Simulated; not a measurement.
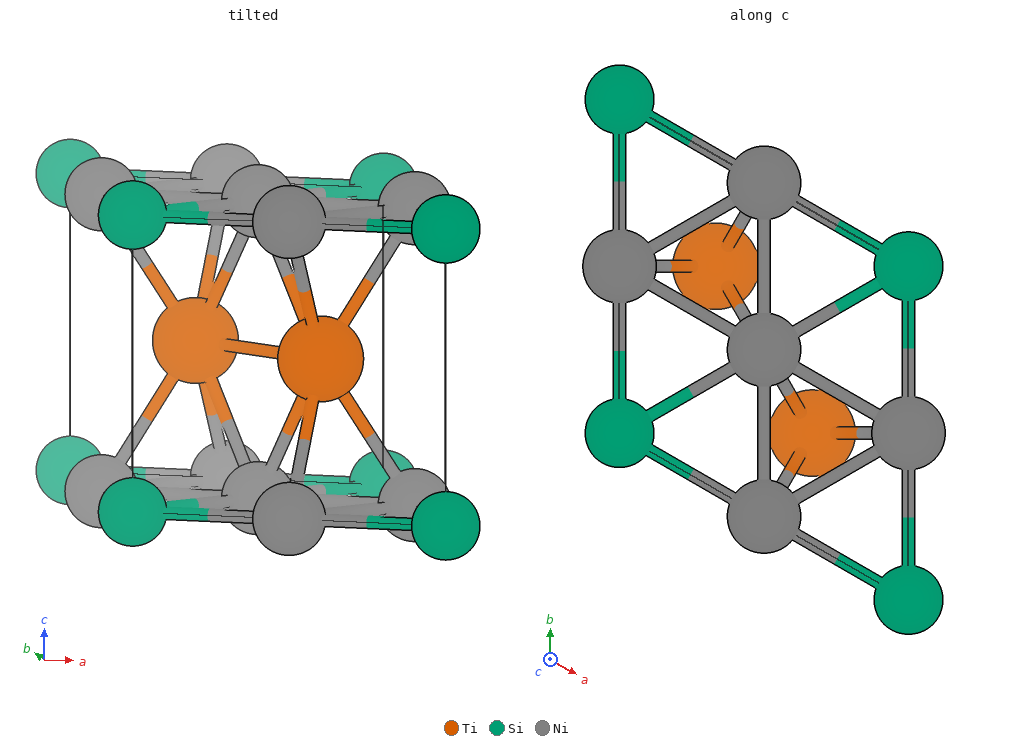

Structure drawing (ball-and-stick), viewed slightly off an axis and along the c axis. Thin lines show the conventional unit cell, with boundary atoms drawn in all their periodic places. Cell: a = 4.83 Å, b = 4.83 Å, c = 4.36 Å, α = 90.00°, β = 90.00°, γ = 120.00°.

Its origin is a random cell made by a generator, so it need not be a real form of the compound. Earlier steps of the study may have refined or changed the cell and positions. It went into a calculation with the program.

Give a description of the structure.

Formula: Ti2SiNi3. Space group: P6/mmm (No. 191). Lattice: primitive hexagonal. The cell holds 6 atoms (2 Ti, 1 Si, 3 Ni), Z = 1. Numbers of contacts at bonding distance: Ti 9, Si 6 and Ni 10.

The calculation used DFT PBE, scalar-relativistic, plane waves, PAW, with cutoff 420 eV, k-grid 12×12×10, Gaussian smearing of 0.1 eV, collinear spins.

Which atoms carry magnetic moments in this run, and how do they order?

The state reached is ferromagnetic. Sizes: Ti 0.9 μB; net moment 2.6 μB in the run's cell of 6 atoms.

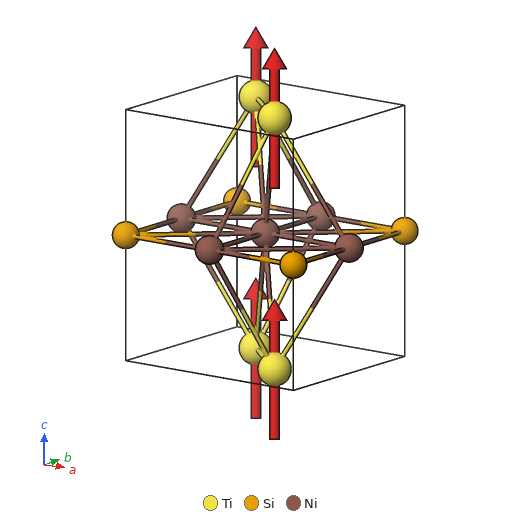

Site moments above 0.25 μB as arrows, small induced ones on non-metal atoms left out (red along the largest or up, blue against, purple across). The run's cell of 6 atoms is drawn, so axes and origin can differ from the first picture.

Classify it as metallic or gapped, with the value.

A metal: bands cross the Fermi level.

List the Bader charges.

Ti +0.99 e; Si +0.20 e; Ni -0.73 e.

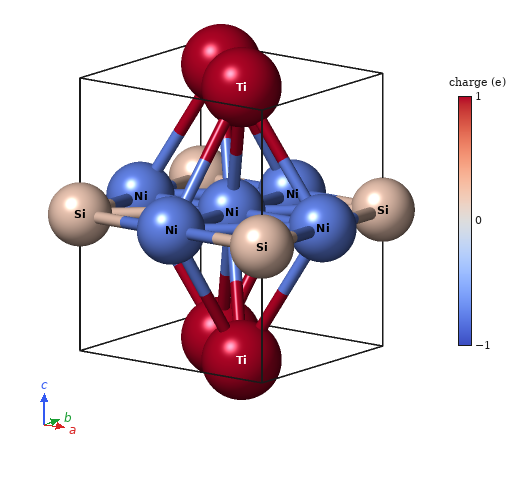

The atoms coloured by those charges. The run's cell of 6 atoms is drawn, so axes and origin can differ from the first picture.

Does the calculation find this structure at rest?

Yes. All forces vanish to within 0.01 eV/Å. The pressure is 0.0 GPa, close to zero.

Cost: the run behind this (6 atoms in its input, 3 SCF iterations) took 1.9 min (wall time) on 4 threads of Intel Xeon at 2.5 GHz (Skylake/Cascade Lake), with a peak memory of 1.1 GiB. Command: `dft run input.yaml --threads 4 --pin off --max-ram 8192MiB --backend cpu --events-out ev --progress --plain --runs-dir out`. The host was shared with other jobs. The program was a development build.
